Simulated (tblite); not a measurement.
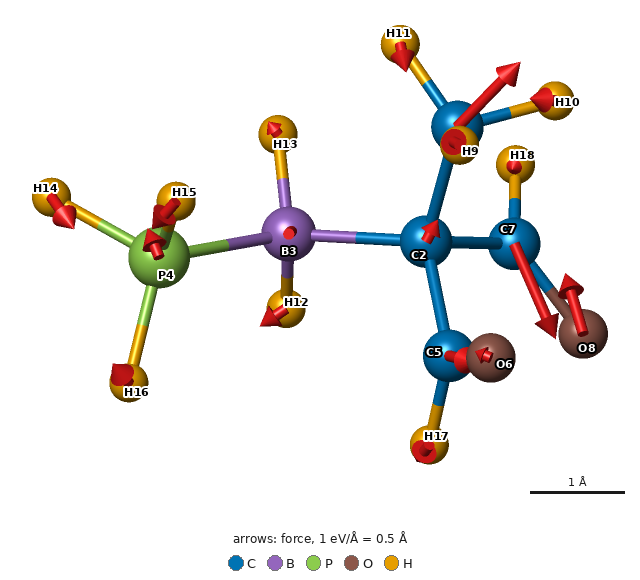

Starting geometry of C4H10BO2P with the computed forces as red arrows. Style: ball-and-stick. Shown at a tilt.

Computed with GFN2-xTB geometry optimisation, gas phase in tblite 0.8.0. 

Question: Is this structure relaxed? If not, where do the atoms go?

Answer: It isn't relaxed: the largest force vector, on a C atom, is 2.24 eV/Å. The final displacements have little in common with the starting forces (cosine between the two patterns 0.18). After 125 geometry steps the energy has fallen by 31.5 kcal/mol. An O atom moves most after the best rigid fit: 1.50 Å. Largest moves by element: O 1.50 Å, H 0.89 Å, P 0.34 Å, C 0.21 Å, B 0.13 Å. Among the contacts that change: O–P 3.955 → 2.277 Å, C–P 3.293 → 2.826 Å, B–C 1.603 → 1.704 Å, B–P 1.850 → 1.939 Å. Among the angles between lasting bonds that change: B–C–C 113.9° → 101.0°, B–P–H 111.3° → 123.2°, B–P–H 115.1° → 126.1°. Among other motions, groups turn about C–C by about 65°, C–C by about 40°, C–C by about 25°.

Time and hardware: the GFN2-xTB geometry optimisation behind this (18 atoms in its input) took 1.5 s on one thread of Arm Neoverse N1, with a peak memory of 0.18 GiB. The host was shared with other jobs, which can slow a run.
